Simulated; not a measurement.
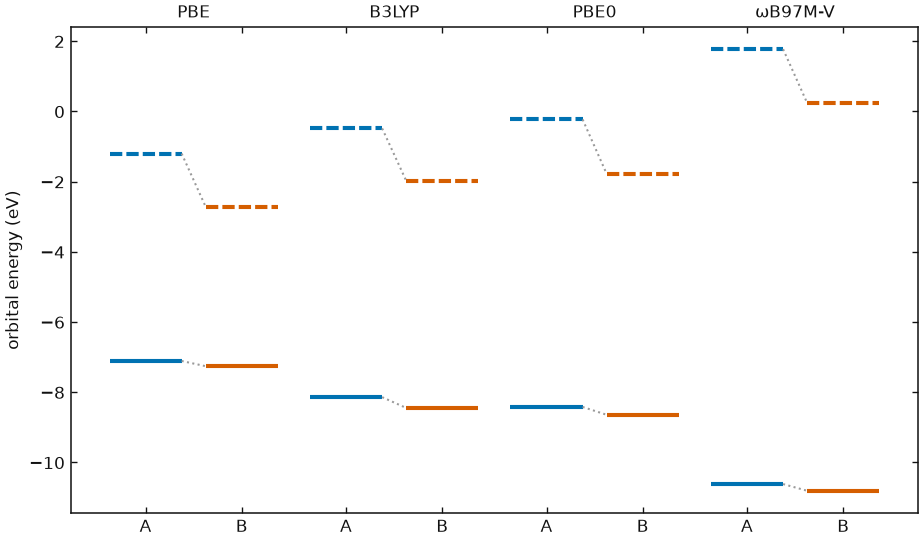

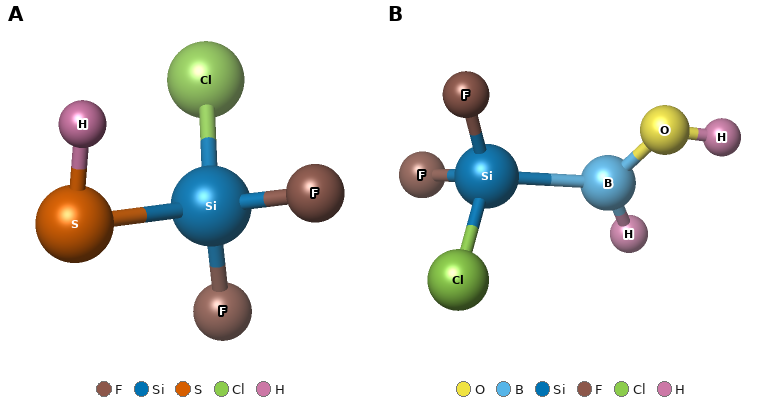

One change: A, SiHSClF₂ (SMILES F[Si](F)(S)Cl), becomes B, BSiH₂OClF₂ (SMILES OB[Si](F)(F)Cl). SH on Si is replaced by BH₂O (bound through B). HOMO (solid) and LUMO (dashed) computed in def2-TZVPP at PBE0-D4/def2-TZVP geometries, both minima by their frequencies, gas phase. Empty levels above zero depend strongly on the basis.

Question: What does the change do to HOMO and LUMO?

Answer: PBE: the HOMO falls by 0.15 eV, the LUMO falls by 1.52 eV, and the separation goes from 5.91 to 4.54 eV. B3LYP: the HOMO falls by 0.31 eV, the LUMO falls by 1.49 eV, and the separation goes from 7.66 to 6.47 eV. PBE0: the HOMO falls by 0.22 eV, the LUMO falls by 1.55 eV, and the separation goes from 8.19 to 6.86 eV. ωB97M-V: the HOMO falls by 0.19 eV, the LUMO falls by 1.53 eV, and the separation goes from 12.39 to 11.05 eV.

Question: Do the functionals agree on the effect?

Answer: They agree on the direction for both levels; the HOMO shift lies between −0.31 and −0.15 eV and the LUMO shift between −1.55 and −1.49 eV, while the separations themselves differ by up to 6.5 eV between functionals.

Known limits of this run: one conformer of each flexible molecule.
